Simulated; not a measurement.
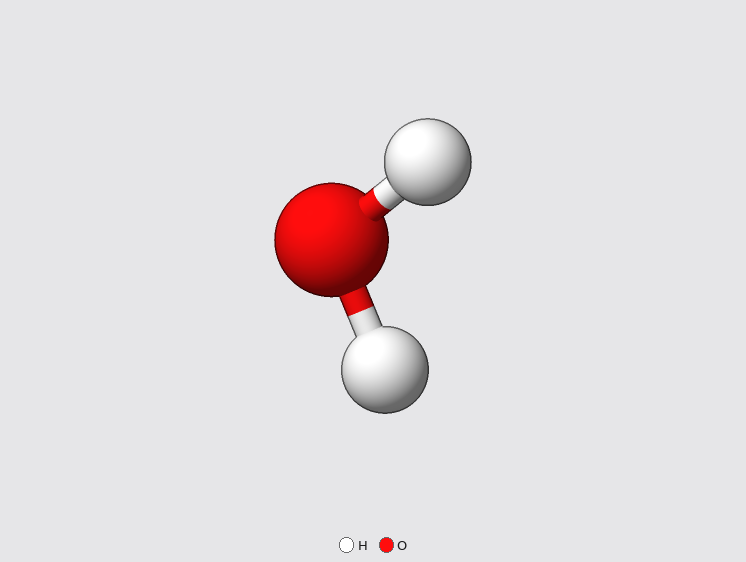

The picture comes from a calculation with the program.

Ball-and-stick drawing of a structure. Every bond is drawn as one stick, whatever its order.

Q: Give the formula.

A: H2O, 3 atoms: 2 hydrogen and 1 oxygen.

Q: Count the bonded pairs by element.

A: 2 O–H. Sticks follow a distance rule.

The PBE0-D4/def2-TZVP relaxation behind this (3 atoms in its input) took 1.8 s (wall time) on 5 threads of AMD EPYC 7R13. The host was shared, so the time is rough. The program was a development build.
